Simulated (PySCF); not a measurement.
```xyz
19
charge 0, multiplicity 1
C    -2.9964    0.9793   -0.5427
O    -1.9494    0.2759    0.1867
C    -0.7756    0.3625   -0.5908
C     0.5286   -0.0592    0.0893
C     0.6469   -1.5844    0.2684
F     1.3962   -2.2468    1.1930
O     1.5885    0.4088   -0.6865
C     2.8577    0.7441   -0.2430
H    -3.2302    0.4416   -1.4475
H    -2.6743    1.9973   -0.8105
H    -3.8041    0.7766    0.0384
H    -0.8917   -0.3481   -1.5785
H    -0.6033    1.3625   -1.1003
H     0.5015    0.5638    1.0421
H    -0.3991   -2.0456    0.2802
H     1.0804   -1.9773   -0.7297
H     3.2621    0.0176    0.4025
H     2.6873    1.8225    0.1172
H     3.5821    0.8436   -1.1243
```

Geometry: a frame of a GFN2-xTB molecular-dynamics simulation, not a minimum.

Work out the structure from the coordinates.

It has 19 atoms: 5 carbon, 11 hydrogen, 1 fluorine and 2 oxygen (C5H11FO2). SMILES: `COC[C@@H](CF)OC`. It has no ring. Among its groups: ether, C–F bond. Coordination, clear cases only: 4 C tetrahedral; 2 O bent.

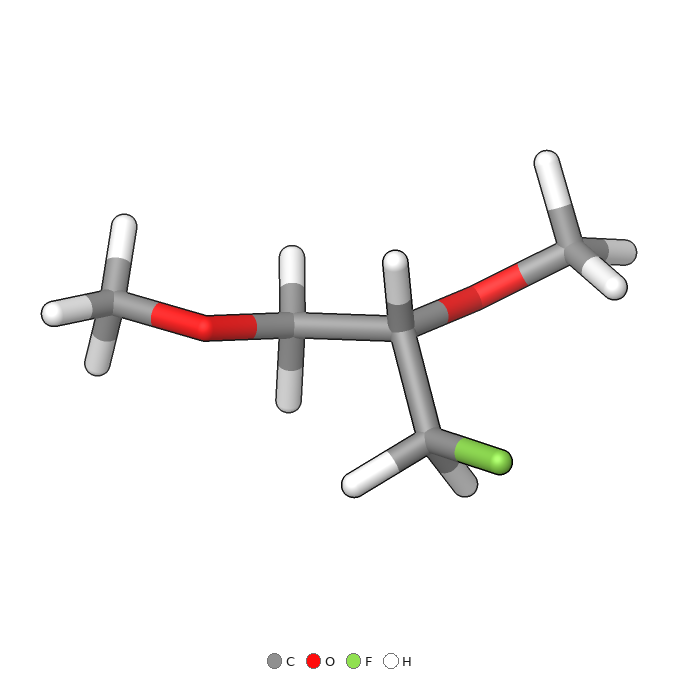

Cost: the PBE0/pcSseg-1 NMR shielding run behind this (19 atoms in its input) took 87 s of wall time on one thread (processor not recorded).
